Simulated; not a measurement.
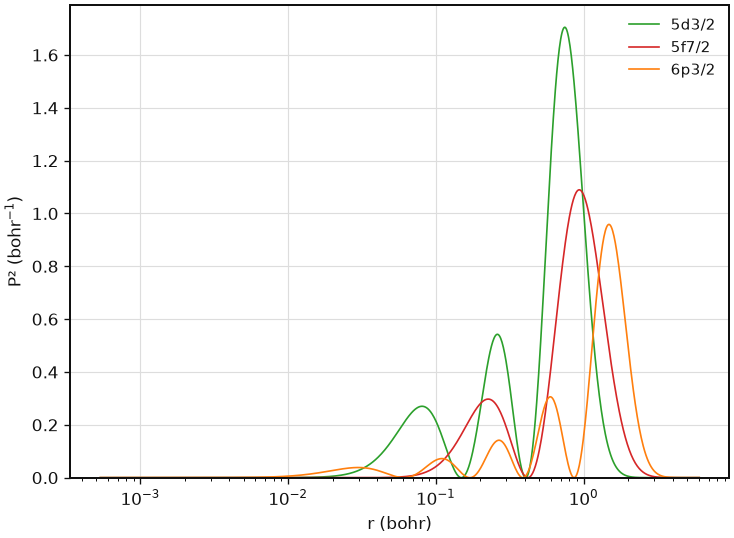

System: the plutonium ion Pu⁷⁺, configuration [Rn] 5f1 (open shells shared over both j by 2j + 1). Level of theory: Dirac Kohn-Sham, PBE, spin-unpolarised, spherical densities, finite nucleus. Computed with the in-house radial solver.

The plot shows the radial probability densities P² (large components) of 6p3/2, 5d3/2 and 5f7/2.

### Describe it and give its main numbers.

5d3/2: outer maximum at 0.745 bohr, ⟨r⟩ = 0.811 bohr, 2 nodes, eigenvalue −211.1 eV; 5f7/2: outer maximum at 0.934 bohr, ⟨r⟩ = 1.11 bohr, 1 node, eigenvalue −93.5 eV; 6p3/2: outer maximum at 1.48 bohr, ⟨r⟩ = 1.57 bohr, 4 nodes, eigenvalue −101.4 eV.

Cost: the run behind this took 0.26 s (wall time) on one thread (processor not recorded).
